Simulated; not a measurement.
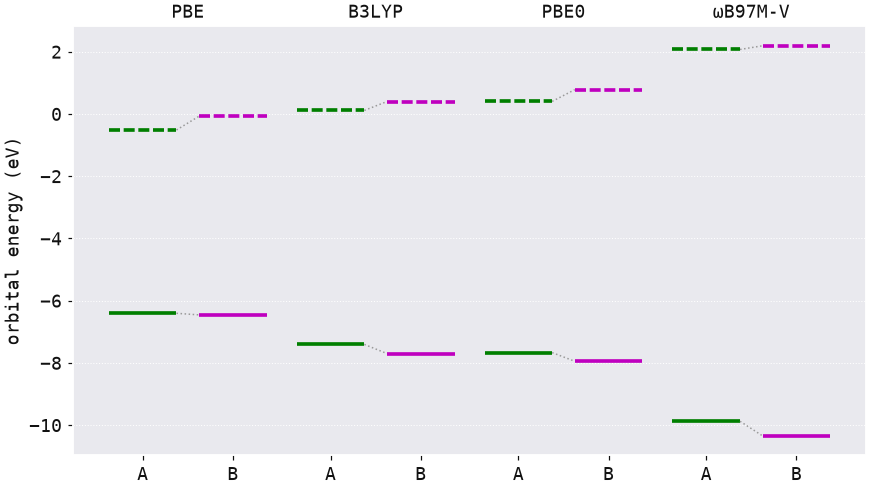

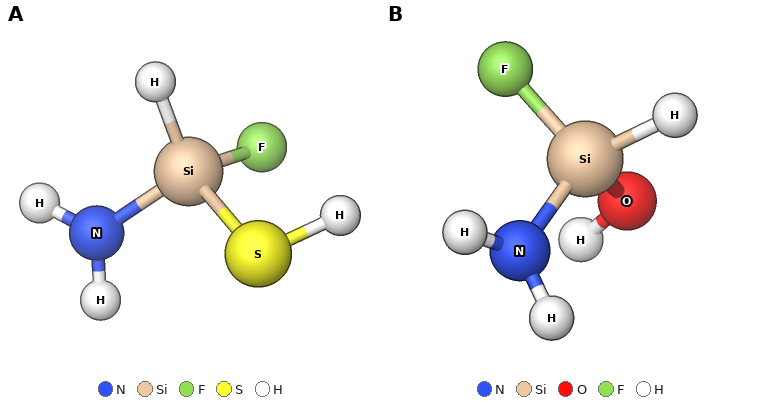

One change: A, SiNH₄SF (SMILES N[Si@H](F)S), becomes B, SiNH₄OF (SMILES N[Si@@H](O)F). SH on Si is replaced by OH. HOMO (solid) and LUMO (dashed) computed in def2-TZVPP at PBE0-D4/def2-TZVP geometries, both minima by their frequencies, gas phase. Empty levels above zero depend strongly on the basis.

Question: What does the change do to HOMO and LUMO?

Answer: PBE: the HOMO falls by 0.05 eV, the LUMO rises by 0.44 eV, and the separation goes from 5.89 to 6.38 eV. B3LYP: the HOMO falls by 0.29 eV, the LUMO rises by 0.28 eV, and the separation goes from 7.52 to 8.10 eV. PBE0: the HOMO falls by 0.28 eV, the LUMO rises by 0.38 eV, and the separation goes from 8.07 to 8.73 eV. ωB97M-V: the HOMO falls by 0.47 eV, the LUMO rises by 0.12 eV, and the separation goes from 11.95 to 12.54 eV.

Question: Do the functionals agree on the effect?

Answer: They agree on the direction for both levels; the HOMO shift lies between −0.47 and −0.05 eV and the LUMO shift between 0.12 and 0.44 eV, while the separations themselves differ by up to 6.2 eV between functionals.
